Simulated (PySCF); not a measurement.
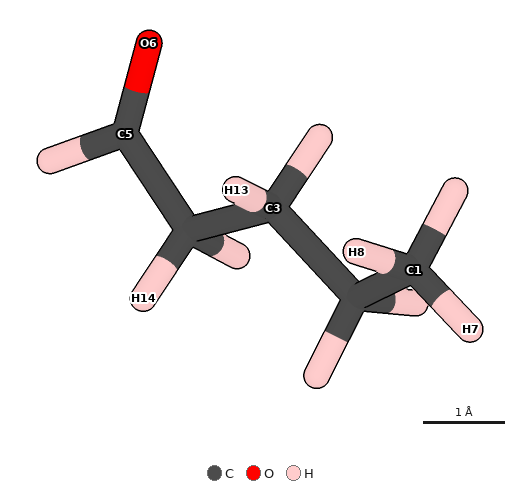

*The structure as given in the input (stick view, seen at a tilt; atoms are numbered from 1 in the order of the input).*

Bond lengths as drawn: C–C 1.48 to 1.54 Å, C–H 1.07 to 1.13 Å and C–O 1.21 Å.

**C$_{5}$H$_{10}$O: NMR shielding calculation**

The run: NMR shielding calculation of C$_{5}$H$_{10}$O (pentanal). Method and program: GIAO PBE0/pcSseg-1 NMR shielding, non-relativistic, gas phase (PySCF 2.14.0).

The geometry comes from this level: GFN2-xTB, MD frame at 7725 fs, 300 K. Figures and captions count atoms from 1; the log counts them from 0 in places.

**The input**
```
{"job": {"kind": "nmr", "xc": "PBE0", "basis": "pcSseg-1", "pop": false}, "charge": 0, "multiplicity": 1}
C     -0.949896    -3.317805    -0.059242
C     -2.026753    -2.247978     0.215933
C     -1.381016    -0.897968    -0.150648
C     -2.131874     0.346697     0.321818
C     -1.595299     1.586075    -0.276876
O     -0.854383     1.623322    -1.231644
H     -1.260304    -4.298280     0.222263
H      0.029770    -3.060452     0.404676
H     -0.670910    -3.314021    -1.136722
H     -2.923954    -2.471378    -0.378683
H     -2.389579    -2.222683     1.240647
H     -1.326521    -0.893636    -1.243483
H     -0.348922    -0.906547     0.211062
H     -2.139861     0.317002     1.395042
H     -3.193310     0.178112    -0.027733
H     -1.954413     2.451482     0.343520
```

The first line tells a small driver script what to run in PySCF; the rest is the geometry in Å.

Command:
```bash
OMP_NUM_THREADS=1 python <driver script> task.json out
```

**The program's output**
```
coarse grid: 12720 points
cycle   1  E = -271.2226311171  dE =  5.757e-01  |g| = 7.829e-01  |ddm| = 3.334e+00
cycle   2  E = -270.8251801761  dE =  3.975e-01  |g| = 1.622e+00  |ddm| = 2.248e+00
cycle   3  E = -271.3475384728  dE = -5.224e-01  |g| = 1.600e-01  |ddm| = 1.742e+00
cycle   4  E = -271.3530999889  dE = -5.562e-03  |g| = 6.094e-02  |ddm| = 1.744e-01
cycle   5  E = -271.3539431243  dE = -8.431e-04  |g| = 9.318e-03  |ddm| = 5.532e-02
cycle   6  E = -271.3539602933  dE = -1.717e-05  |g| = 3.599e-03  |ddm| = 8.996e-03
cycle   7  E = -271.3539630485  dE = -2.755e-06  |g| = 8.560e-04  |ddm| = 3.795e-03
final grid: 120968 points
cycle   8  E = -271.4009980342  dE = -2.231e-05  |g| = 1.230e-02  |ddm| = 2.538e-02
cycle   9  E = -271.4009302984  dE =  6.774e-05  |g| = 2.255e-02  |ddm| = 2.485e-02
cycle  10  E = -271.4010281384  dE = -9.784e-05  |g| = 2.806e-03  |ddm| = 1.726e-02
cycle  11  E = -271.4010298499  dE = -1.711e-06  |g| = 1.584e-04  |ddm| = 2.231e-03
cycle  12  E = -271.4010298545  dE = -4.633e-09  |g| = 8.566e-05  |ddm| = 2.822e-04
cycle  13  E = -271.4010298563  dE = -1.743e-09  |g| = 1.531e-05  |ddm| = 8.380e-05
cycle  14  E = -271.4010298563  dE = -5.400e-11  |g| = 3.679e-06  |ddm| = 1.449e-05
```

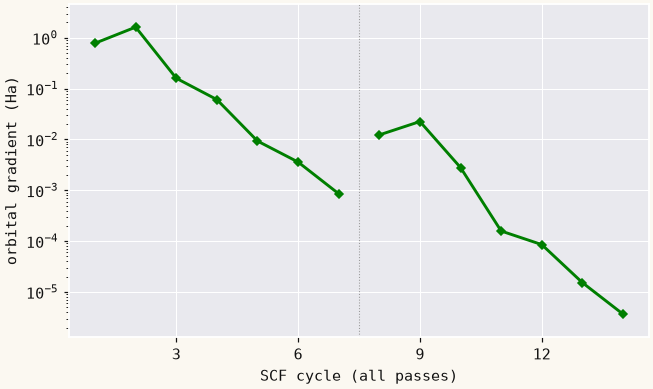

*Convergence of the self-consistent field: orbital gradient against the SCF cycle. The dotted line marks the change from a coarse to the final integration grid.*

The first 7 cycles use a coarse grid, the final grid takes over at cycle 8, and the field converges after 14 cycles in all.

```
converged SCF energy = -271.4010298563

GIAO shielding tensors (ppm)
atom      isotropic    diamagn.    paramagn.     s11        s22        s33       span
  0 C      165.998     247.128     -81.130    146.919    160.613    190.461     43.542
  1 C      160.571     248.686     -88.115    151.664    153.986    176.063     24.399
  2 C      154.775     250.550     -95.775    130.724    159.779    173.822     43.098
  3 C      137.994     257.773    -119.779    111.194    126.185    176.604     65.410
  4 C      -21.249     245.647    -266.896   -117.784    -47.190    101.227    219.011
  5 O     -364.122     404.366    -768.488  -1019.491   -459.794    386.919   1406.409
  6 H       30.778      27.205       3.573     25.922     27.799     38.613     12.690
  7 H       30.313      30.238       0.075     26.535     28.743     35.661      9.127
  8 H       29.973      29.230       0.743     26.260     28.131     35.526      9.266
  9 H       30.332      29.748       0.584     26.544     28.688     35.764      9.221
 10 H       30.770      31.041      -0.271     26.161     30.107     36.041      9.881
 11 H       29.253      34.270      -5.017     24.471     29.397     33.891      9.420
 12 H       30.795      35.642      -4.847     26.185     31.597     34.604      8.419
 13 H       29.356      33.798      -4.442     25.747     28.602     33.718      7.971
 14 H       28.651      29.736      -1.085     25.365     27.929     32.658      7.293
 15 H       20.870      26.711      -5.841     16.428     19.388     26.793     10.366
```

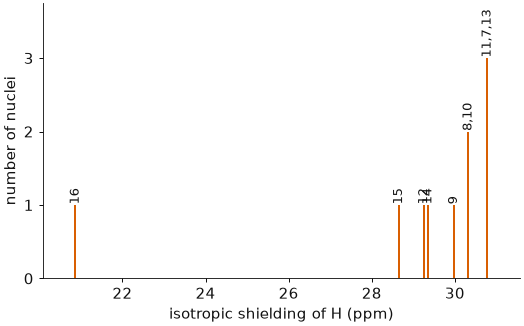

*Isotropic shieldings of the hydrogen nuclei in this fixed geometry, labelled by atom number; shielding grows to the right, so chemical shift grows to the left.*

The least shielded is H16 (20.9 ppm), the most shielded H13 (30.8 ppm).

**Results in brief**

- outcome: converged
- total energy: −271.401030 hartree
- HOMO: −7.49 eV
- LUMO: −0.77 eV
- dipole moment: 2.64 D
- isotropic shielding, C: −21.2 to 166.0 ppm
- isotropic shielding, O: −364.1 ppm
- isotropic shielding, H: 20.9 to 30.8 ppm
- hardware: 1 CPU thread, shared host
- wall time: 14 s
- peak memory: 0.78 GiB

Hardware used: one thread of Arm Neoverse V1. The machine was shared with other jobs.
